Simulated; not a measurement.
# CHKOS (SMILES S[C+]1[O][K-]1): what the fields show

Input

```
crystal:
  periodic: [false, false, false]
  atoms:
    - {symbol: C, position_ang: [-1.372375, 0.051861, -0.528258]}
    - {symbol: K, position_ang: [-0.501344, 2.333464, -1.352247]}
    - {symbol: O, position_ang: [-0.145309, -0.001980, -0.639214]}
    - {symbol: S, position_ang: [-2.163392, -1.580001, 0.078741]}
    - {symbol: H, position_ang: [-3.419781, -1.090325, 0.052698]}
basis:
  gaussian:
    orbitals: def2-TZVPD
magnetization:
  spin_polarized: false
  initial_magnetization: 0
hamiltonian:
  xc: pbe0
output: {forces: true, orbitals: {seedname: orbitals}}
```

Command:

```sh
dft run input.yaml --threads 1 --pin off --max-ram 2610MiB --events-out events.jsonl --progress --plain --runs-dir runs
```

Geometry: B3LYP/6-31G*.

Method: isolated molecule in a Gaussian basis; Kohn-Sham density functional theory, functional PBE0.

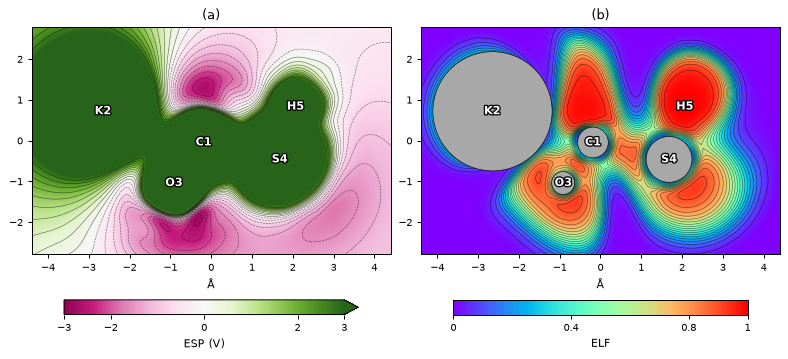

Figure 1. (a) electrostatic potential; (b) electron localisation function on the molecular plane. Grey discs cover the atomic cores in the ELF map.

**Interpret the plot.**

- The section cuts through C, K, O, S and H sites.
- C–O (1.23 Å): the ELF peaks at about 0.90 between the atoms: a shared but strongly polarised pair.
- C–S (1.91 Å): the ELF peaks at about 0.85 between the atoms, as expected for a shared electron pair.
- K–O (2.47 Å): the ELF is about 0.05 at the midpoint (an ionic contact with no shared pair).
- C–K (2.58 Å): the ELF peaks at about 0.65 in the valence shell of C, 0.7 Å from its nucleus, and drops to about 0.05 between the two atoms.
- S–H (1.35 Å): the ELF climbs to about 1 towards the hydrogen, as it does in any bond to H.
- The ELF also peaks beside S4, away from the bonds: lone-pair regions.
- Outside the dense part of the molecule the potential is most negative (−2.8 V) near O3.

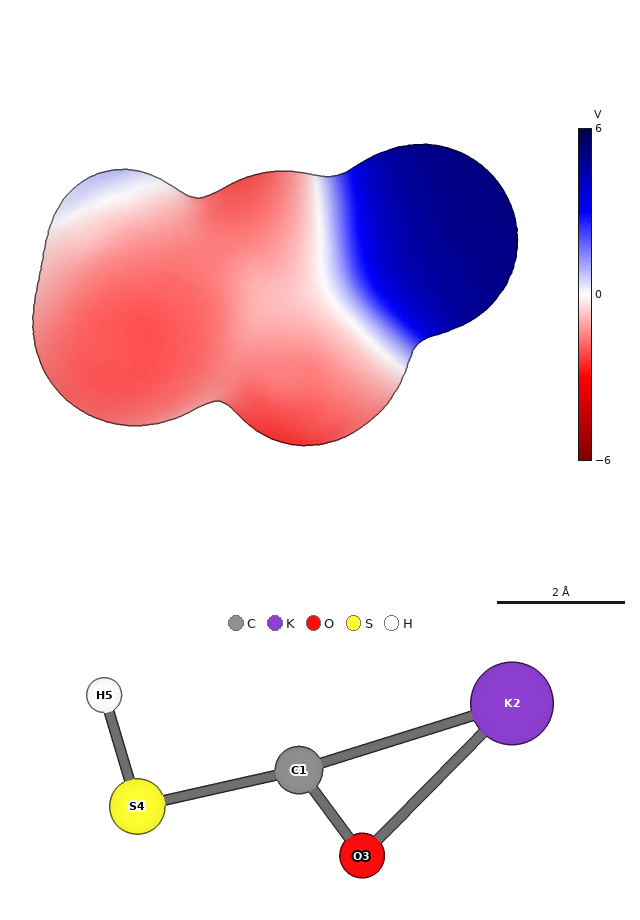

Figure 2. The electrostatic potential painted on the density surface at 0.004 e/bohr³, seen across its widest extent; red is negative and blue positive. The bare structure is drawn below in the same view.

**Describe the electrostatic potential map.**

The most negative region (about −2.4 V, or −55 kcal/mol for a unit charge) lies over O3, the most positive (about +5.1 V, or +118 kcal/mol for a unit charge) over K2. O3 is the likeliest acceptor of a hydrogen bond.

**What dipole moment does the calculation give?**

Its dipole moment is 10.76 D.

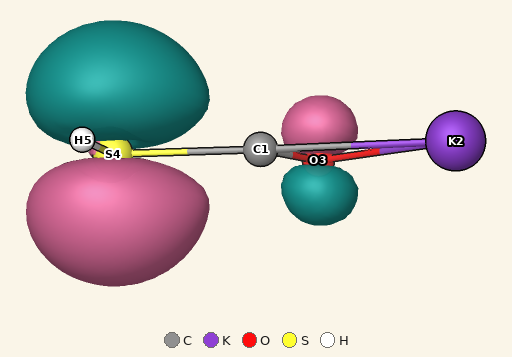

Figure 3. The HOMO−1 at ±0.15 Å⁻³ᐟ² (teal and pink are the two phases), seen from one side.

**Describe this orbital and give its energy.**

Its weight (Hirshfeld) is mainly on S4 (80 %) and O3 (5 %); it changes sign across the molecular plane (π type). Its energy is −5.91 eV.

Run time: the run behind this (5 atoms in its input) took 7.5 s of wall time on one thread of Arm Neoverse V2. The host was shared with other jobs. The program was a development build.
